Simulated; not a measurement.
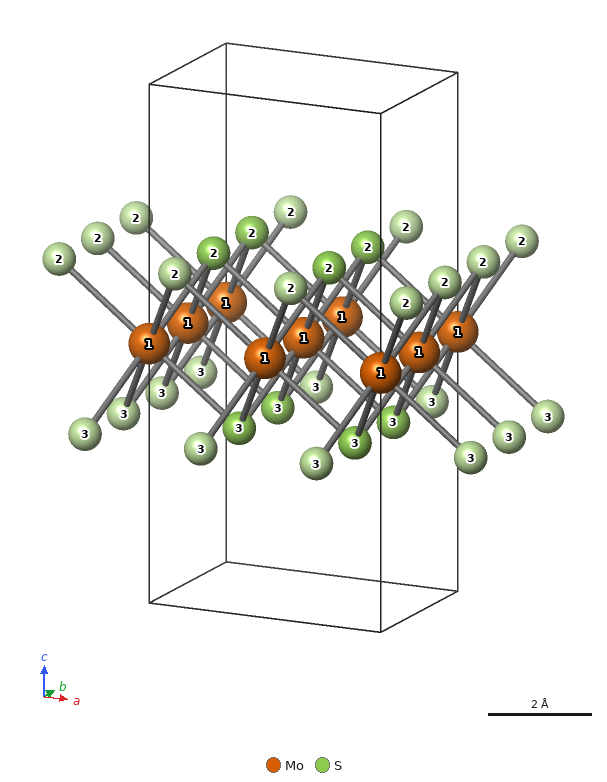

**Figure 1.** The structure as given in the input (ball-and-stick view of the 2 × 2 repeat of the cell, with the vacuum cut short, seen slightly off an axis; neighbours outside the cell are drawn fainter; atoms are numbered from 1 in the order of the input). An atom can appear more than once, as a periodic image. Near neighbours in the periodic cell (some may lie outside the picture): Mo has 6 S at 2.42 Å; S has 3 Mo at 2.42 Å.

**MoS2: single-point calculation**

System: MoS2 (slab, 3 atoms in the cell).
Method: DFT PBE+D3(BJ), scalar-relativistic, plane waves, PAW, PAW set soft_1, no spin polarisation.

Figures and captions count atoms from 1; the log counts them from 0 in places.

### Input file
```yaml
crystal:
  lattice:
    - [3.135, 0.0, 0.0]
    - [-1.5675, 2.7149896409, 0.0]
    - [0.0, 0.0, 32.0]
  atoms:
    - { symbol: Mo, position: [0.0, 0.0, 0.5] }
    - { symbol: S, position: [0.3333333333, 0.6666666667, 0.550296875] }
    - { symbol: S, position: [0.6666666667, 0.3333333333, 0.449703125] }
  periodic: [true, true, false]
basis:
  ecutwfc: 420
kpoints:
  mp_grid: { grid: [15, 15, 1] }
hamiltonian:
  xc: pbe
  pseudopotentials: { kind: paw, paw: { folder: soft_1 } }
  dispersion: d3bj
scf:
  occupations: { method: gaussian, width: 0.1 }
output:
  forces: true
  stress: true
  eigenvalues: true
  write_density: true
  write_potential: true
  elf: true
  volumetric_format: npy
```

Run on 2 threads of Arm Neoverse V1, 24 GiB of memory available, shared host.

Launched with:
```bash
dft run input.yaml --threads 2 --pin off --max-ram 6144MiB --backend cpu --events-out ev --progress --plain --runs-dir out
```

### Output
```
Engine: dft, aarch64-unknown-linux-gnu
Pseudopotentials: kind: paw
Pseudopotential: Mo, paw, valence charge 14, recommended cutoff 420 eV (normal), [file]
Pseudopotential: S, paw, valence charge 6, recommended cutoff 420 eV (normal), [file]
Functional definition: PBE
  parameter kappa = 0.804
  parameter beta = 0.06672455060314922
  exchange = pbe_x(kappa = kappa, mu = beta*pi^2/3)
  correlation = pbe_c(beta = beta)
Crystal: 3 atoms, lattice volume = 272.368 Å³
Basis set: ecut = 420 eV, 5279 PW (Γ), exchange–correlation on 48×48×432 points (8 copies of the dense FFT grid, shifted against one another)
Bands: 17, of which v1, the nominal top of the filled ones, is band 13 counted from 1 (12 counted from 0)
Symmetry: 12 space group operations
Space group: P-3m1 (ITA 164), of the structure as read, at distance tolerance 6.5e-5 Å
k-points: 27 of 225
Non-local potential: Mo, projectors of the file, l = 0: 3, l = 1: 2, l = 2: 2, l = 3: 1
Non-local potential: S, projectors of the file, l = 0: 2, l = 1: 2, l = 2: 1
PAW form: soft (Blöchl's): semilocal exchange-correlation on the pseudo side does not see the compensation charge
PAW one-centre angular grid: Mo, 590 points (default); XC on 64 Gauss nodes
PAW one-centre angular grid: S, 110 points (default); XC on 64 Gauss nodes
Initial density: superposition of atomic densities (neutral atoms: chi_scale 0, normalization atom)
Initial wavefunctions: pseudopotential atomic-orbital guess
Functional: x = pbe(κ = 0.804, μ = 0.2195149727645171), c = pbe(β = 0.06672455060314922)
SCF iter   1: F=—  HF=-6764.506343 eV  |F-HF|=—  |Δ(HF+E_count)|=         —  Δρ=4.02e-2  dr2=7.48e0  ethr=3.10e-3  ⟨swp⟩=16.9  Hψ=5082  notcnv=0
preconditioner: auto → LDOS  [metal: Δε(μ)=0.102 eV  Ē_g=8.777 eV  σ=0.100 eV  W_gap=0.46  n_scr=18 (ndim 8)  ℏωp=9.5 eV  f_vac=0.770  D(μ)=1.37/eV (n_scr^D=8)  β→1.0]
SCF iter   2: F=—  HF=-6763.390430 eV  |F-HF|=—  |Δ(HF+E_count)|=    1.12e0  Δρ=2.55e-2  dr2=2.07e0  ethr=3.10e-3  ⟨swp⟩=4.7  Hψ=1672  notcnv=0  defer=1
SCF iter   3: F=—  HF=-6762.985172 eV  |F-HF|=—  |Δ(HF+E_count)|=   4.05e-1  Δρ=5.90e-3  dr2=1.50e-1  ethr=3.10e-3  ⟨swp⟩=3.7  Hψ=1350  notcnv=0  defer=1
SCF iter   4: F=—  HF=-6762.961508 eV  |F-HF|=—  |Δ(HF+E_count)|=   2.37e-2  Δρ=7.51e-4  dr2=1.54e-3  ethr=5.77e-4  ⟨swp⟩=3.5  Hψ=1153  notcnv=0  defer=1
SCF iter   5: F=—  HF=-6762.961397 eV  |F-HF|=—  |Δ(HF+E_count)|=   1.11e-4  Δρ=2.38e-4  dr2=1.76e-4  ethr=5.94e-6  ⟨swp⟩=4.0  Hψ=1180  notcnv=0  defer=1
SCF iter   6: F=—  HF=-6762.961445 eV  |F-HF|=—  |Δ(HF+E_count)|=   4.79e-5  Δρ=5.91e-5  dr2=5.55e-6  ethr=6.78e-7  ⟨swp⟩=3.4  Hψ=912  notcnv=0  defer=1
SCF iter   7: F=—  HF=-6762.961500 eV  |F-HF|=—  |Δ(HF+E_count)|=   5.57e-5  Δρ=1.40e-5  dr2=3.04e-7  ethr=2.14e-8  ⟨swp⟩=3.4  Hψ=1065  notcnv=0  defer=1
SCF iter   8: F=-6762.961501 eV  HF=-6762.961501 eV  |F-HF|=1.69e-8  |Δ(HF+E_count)|=   3.00e-7  Δρ=2.75e-6  dr2=2.78e-8  ethr=3.85e-10  ⟨swp⟩=22.7  Hψ=5994  notcnv=0
SCF 1 converged in 8 iterations: F = -6762.961501 eV  dr2 = 2.78e-8
  greatest PAW one-centre occupation: 0.999 electrons in one spin orbital (limit 2), on the Mo atom at site 0 (counted from 0), in its partial waves of l = 0
```

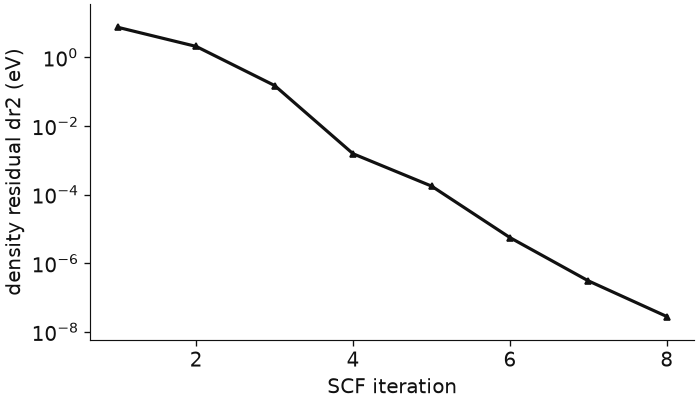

**Figure 2.** Convergence of the self-consistent field: density residual dr2 against the SCF iteration. The residual falls at every step.

```
WARN: The input density's exchange-correlation potential varies sharply where the density is thin. Do not read a vacuum level from v_tot or v_xc, or from such a field of the output density. On a cell that repeats whose density bears no net charge and no dipole along the vacuum's axis use v_es (v_loc + v_h of the components); under efield.dipole_correction with no amplitude use v_es + v_field, which holds any external_charges[].barrier, or the levels of the report's work_function block, which leave it out; under a non-zero efield.amplitude the vacuum is tilted and has no level; on a cell that repeats and bears such a dipole with no correction it is tilted too, and efield.dipole_correction with no amplitude gives each side of its ramp a level where efield: is served; in a cell that repeats whose density bears a net charge (total_charge, or a fill off its count) it is curved and has none; of a slab under crystal.periodic whose density bears no net charge use v_es, which has a level on each side, short of where the two are joined; of another it falls or rises all the way out and has none; of a slab beside external_charges read slab_vacuum_level instead, which it has where they leave it neutral. The grid or the basis barely resolves most such structure, and the values can differ between equally converged runs; as a rule a tighter scf.convergence.dr2_threshold does not remove it. Where the density itself ripples (under the LDA too) a higher basis.ecutwfc lessens it. The files hold the spikes' plane waves up to the density's cutoff. Files: v_tot and the like, and their columns of v_z.tsv (output.write_potential); v_xc and the like, and their columns of v_comp_z.tsv (output.write_potential_components); where files of the output density stand in their place, no point of their own thin density is over the threshold below, and this is of outcome.potential() and, of a run that writes arrays (npy), the arrays of these names. Measured: with its Gaussian average of σ = 0.25 Å subtracted twice, the exchange-correlation potential is over 0.1 eV at 24 of the grid points where the equally averaged density (valence and model cores) is under 1e-3 e/Å³, and 0.113 eV at the most among them, at an averaged density of 9.4e-8 e/Å³. See output.write_potential in the manual, Limitations
SCF converged after 8 iterations
Free energy (F): -6762.961501 eV
Harris-Foulkes:  -6762.961501 eV  (|F-HF|=1.69e-8)
Internal energy: -6762.951877 eV  (E = F + TS)
E sigma→0 (E₀):  -6762.956689 eV
Entropy (-TS):   -0.009624 eV (-3.208 meV/atom)
Fermi energy:    -5.061382 eV
--- Per-component energies (eV) ---
  E_band       = -576.362618
  E_kinetic    = 633.626372
  E_local      = -48778.842537  (includes V_loc(G=0)·N_el)
  E_nonlocal   = 217.129611
  E_hartree    = 23957.619552
  E_xc         = -353.870014
  E_vxc        = -384.949930  (∫ρ·V_xc dr)
  E_paw        = -4428.649446  (= ΣΔE_a)
  E_vpaw       = -178.572760  (= ΣTr[D̂ρ^β])
  E_aug_tail   = 0.000045  (compensation charges beyond the density's cutoff)
  E_ewald      = 21990.997158
  E_disp       = -0.962619  (pairwise vdW)
  E_smearing   = -0.009624  (= −TS)
  E_closure    = 0.000000  (closes the sum)
  Σ components = -6762.961501   (vs F -6762.961501, Δ=0.00e0)
--- Forces (eV/Å), atoms counted from 1 ---
  atom   1  Mo     0.00000000     0.00000000     0.00000000
  atom   2  S      0.00000000     0.00000000    -0.00462893
  atom   3  S      0.00000000    -0.00000000     0.00462893
  max |Σ_I F_I| component: 6.31e-30 eV/Å
--- 2D stress c σ (N/m, compression-positive) ---
       -0.028059      -0.000000      -0.000000
        0.000000      -0.028059       0.000000
        0.000000       0.000000       0.000000
  P = ½ c Tr σ = -0.0281 N/m
--- Band table (eV; the first three rows and the last of 27) ---
  k-point 0: bands = ["-66.8703", "-40.9479", "-40.8011", "-40.8011", "-20.0566", "-18.9404", "-11.5763", "-8.7922", "-8.7922", "-8.2088", "-6.2381", "-5.9425", "-5.9425", "-5.1265", "-5.1265", "-1.8557", "-1.8557"]
  k-point 1: bands = ["-66.8684", "-40.9442", "-40.8199", "-40.8053", "-19.9836", "-18.9136", "-11.4812", "-9.1728", "-8.7492", "-7.9008", "-6.4417", "-6.2094", "-6.1580", "-5.0184", "-4.8785", "-2.1062", "-1.8945"]
  k-point 2: bands = ["-66.8629", "-40.9338", "-40.8727", "-40.8174", "-19.7711", "-18.8359", "-11.2101", "-9.7124", "-8.6488", "-7.7082", "-7.2008", "-6.6130", "-6.2233", "-4.8743", "-4.5265", "-2.5588", "-1.9592"]
  k-point 26: bands = ["-66.8194", "-41.0953", "-41.0953", "-40.8512", "-17.8108", "-17.8108", "-10.7848", "-10.7848", "-10.5987", "-9.0078", "-9.0078", "-8.9311", "-4.6632", "-4.6632", "-4.0709", "-1.8181", "-1.8181"]
```

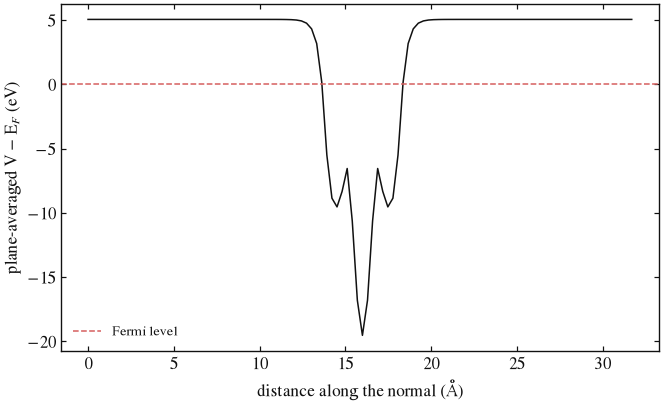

**Figure 3.** Plane average of the electrostatic potential energy of an electron across the cell, from the Fermi level. The vacuum level lies 5.06 eV above the Fermi level.

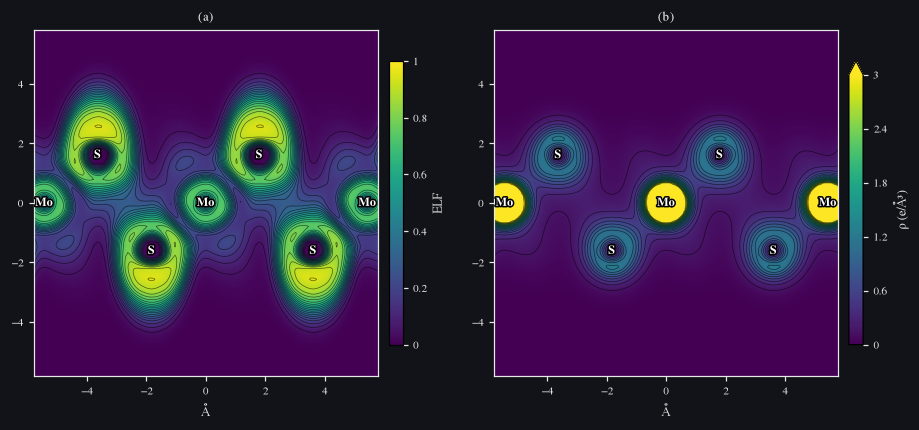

**Figure 4.** (a) ELF; (b) valence electron density on the (110) plane of the calculation cell, a cut from vacuum to vacuum. Atoms in the plane: Mo and S. Mo–S (2.42 Å): ρ at the midpoint is about 0.56 e/Å³; the ELF is about 0.40 at the midpoint. The density dies away to nearly zero in the vacuum. The strong features right at Mo lie inside the PAW spheres (semicore, d or f shells) and say nothing about bonding. The fields are those of the smooth PAW valence density.

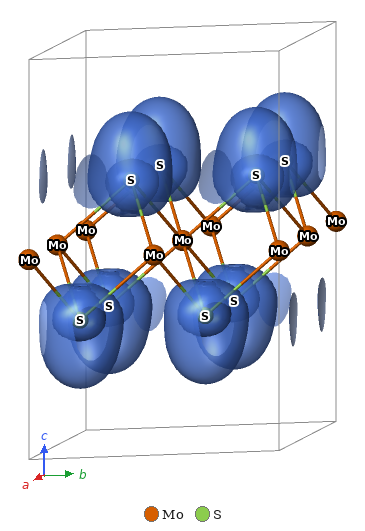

**Figure 5.** Isosurface of the ELF at 0.75 (blue), seen slightly off an axis. Only the valence region is drawn (cores and ρ < 0.01 e/Å³ removed). Sticks mark near contacts. Values along the shortest contacts: Mo–S (2.42 Å): the ELF is about 0.40 at the midpoint.

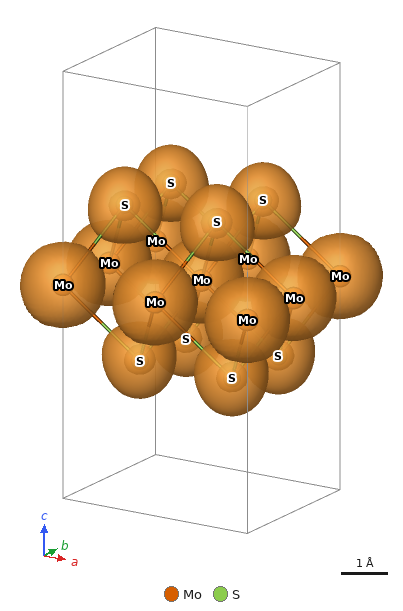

**Figure 6.** Isosurface of the valence pseudo-density at 0.8 e/Å³ (orange), seen slightly off an axis. Sticks mark near contacts. At this value the density breaks into separate islands; it holds about 55 % of the electrons treated as valence (semicore included). It is pinched off along the Mo–S (2.42 Å) contacts. On the grid the lowest density along these lines, outside the cores, is 0.56 e/Å³ (Mo–S, 2.42 Å).

### Key numbers

```json
{"quantity": "outcome", "value": "converged"}
{"quantity": "electrons treated", "value": "26"}
{"quantity": "free energy", "value": "−6762.9615 eV"}
{"quantity": "work function, top face", "value": "5.06 eV"}
{"quantity": "work function, bottom face", "value": "5.06 eV"}
{"quantity": "Fermi energy", "value": "−5.061 eV"}
{"quantity": "gap on the k-point mesh", "value": "none (metallic)"}
{"quantity": "work function (upper face)", "value": "5.06 eV"}
{"quantity": "largest force (length of the vector)", "value": "0.005 eV/Å"}
{"quantity": "wall time", "value": "6.1 s (CPU time 12 s)"}
{"quantity": "peak memory", "value": "0.52 GiB"}
```

### Remarks

Warnings of the run: the exchange-correlation potential is rough where the density is thin.
